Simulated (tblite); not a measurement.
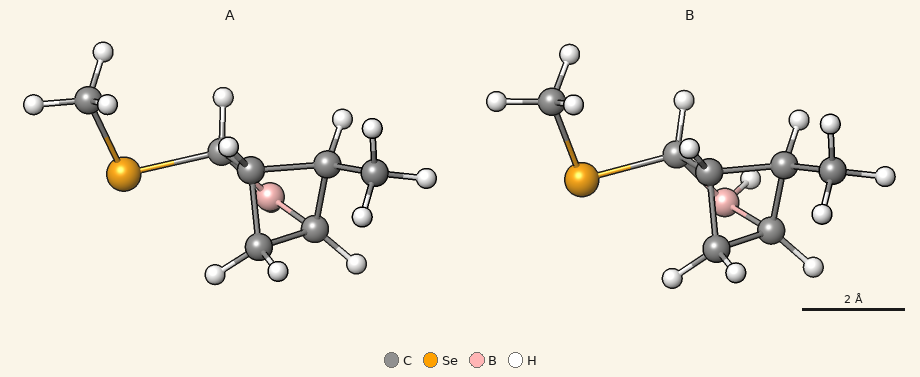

Two geometries of C₇H₁₃BSe, drawn at one scale. One is the start of a relaxation, the other its converged end. Style: ball-and-stick. Shown from a free direction.

Level of theory: tblite, GFN2-xTB geometry optimisation, gas phase. 

Which of the two is the end point?

Structure A is the relaxed one. Over 48 geometry steps the energy falls by 67.1 kJ/mol. The largest move after the best rigid fit is that of an H atom, 0.63 Å. By element the largest moves are H 0.63 Å, B 0.16 Å, Se 0.12 Å, C 0.11 Å. Near-neighbour distances that change, for instance: B–C 1.618 → 1.569 Å, B–C 1.641 → 1.593 Å, C–Se 1.946 → 1.992 Å, C–C 1.521 → 1.562 Å. Among the angles between lasting bonds that change: C–B–H 119.5° → 131.8°, C–B–H 119.1° → 128.9°, Se–C–H 111.0° → 103.5°.

Cost: the GFN2-xTB geometry optimisation behind this (22 atoms in its input) took 0.69 s (wall time) on one thread of Arm Neoverse N1, with a peak memory of 0.18 GiB. The host was shared with other jobs, which can slow a run.
